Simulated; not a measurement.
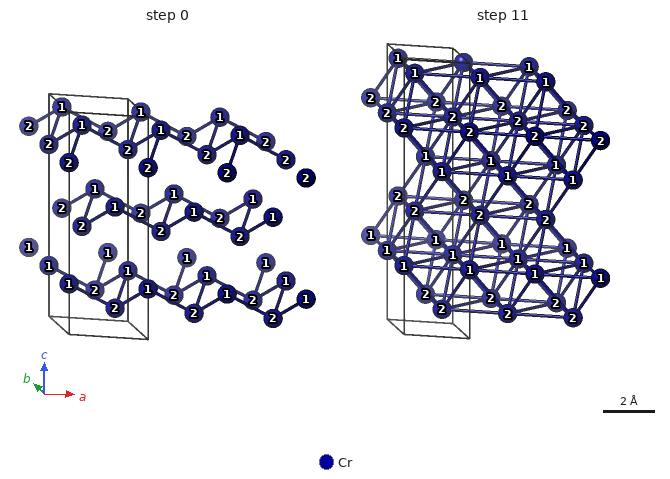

The structure of a crystal of Cr (built on the grey arsenic (A7)_166 type) (coarse preliminary run) before (left) and after (right) a relaxation, at one scale.

A ball-and-stick model of the conventional cell (3 times the calculation's cell), repeated 3 × 2 × 1 with one cell outlined, seen slightly off an axis. Lengths and directions refer to the drawn axes.

Case: grey arsenic (A7) type (R-3m, No. 166).

Method: DFT r2SCAN, scalar-relativistic, plane waves, PAW.

Input file:
```yaml
crystal:
  lattice:
    - [1.6208242043, 0.9357832907, 3.0056241614]
    - [-1.6208242043, 0.9357832907, 3.0056241614]
    - [0.0, -1.8715665814, 3.0056241614]
  atoms:
    - { symbol: Cr, position: [0.22754, 0.22754, 0.22754] }
    - { symbol: Cr, position: [0.77246, 0.77246, 0.77246] }
basis:
  ecutwfc: 500
kpoints:
  mp_grid: { grid: [6, 6, 6] }
hamiltonian:
  xc: r2scan
scf:
  occupations: { method: gaussian, width: 0.1 }
  lower_state_search: "off"
output:
  forces: true
  stress: true
  eigenvalues: true
relax:
  adjacent_minimum: "off"
  f_tol: 0.04
  max_steps: 70
  cell: { stress_tol: 0.4 }
```

Question: Describe what moved and what it gained.

Answer: The largest moves relative to the cell, 0.25 Å, are those of Cr1 and Cr2. Cr1 goes along +c. The volume changes by −15.0 %, with a = b 3.242 → 2.686 Å (−17.1 %), c 9.017 → 11.165 Å (+23.8 %). Near-neighbour distances that change, for instance: Cr1–Cr1 3.242 → 2.686 Å, Cr1–Cr2 2.170 → 2.423 Å, Cr1–Cr2 (another image) 2.673 → 2.422 Å. Among the angles between lasting bonds that change: Cr2–Cr1–Cr2 96.7° → 67.3°. The space group stays R-3m (No. 166). Over 9 accepted moves (11 points after the start) the energy falls by 903 meV per atom. The largest force component goes from 3 to 0.00047 eV/Å. The pressure goes from −5.98 to 0.05 GPa. The SCF was repeated twice at an unchanged geometry on a basis and grid sized afresh for the cell, which shifted the energy by 2.8 meV per atom at most.

Timing: the r2SCAN cell relaxation behind this (2 atoms in its input) took 28 s of wall time on one thread (processor not recorded). The program was a development build.
